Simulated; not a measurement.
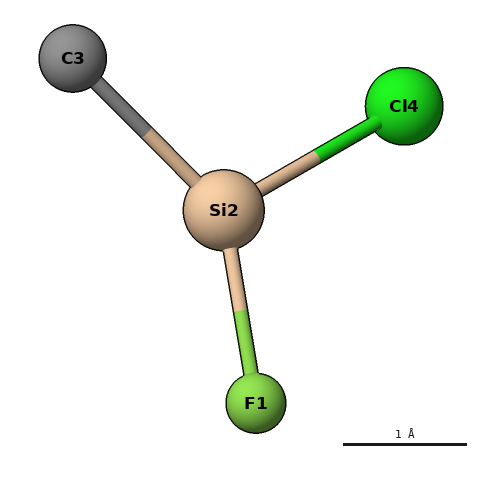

The computed structure is the end point of a PBE-D4/def2-SVP optimisation. No frequency run is at hand to confirm it as a minimum.

Estimate the angles F1–Si2–C3, F1–Si2–Cl4, C3–Si2–Cl4.

| angle | degrees |
| --- | --- |
| F1–Si2–C3 | 137.9 |
| F1–Si2–Cl4 | 112.6 |
| C3–Si2–Cl4 | 109.5 |

Time and hardware: the calculation behind this (4 atoms in its input) needed 20 s on 2 threads of Arm Neoverse V2. The host was shared with other jobs. The program was a development build.
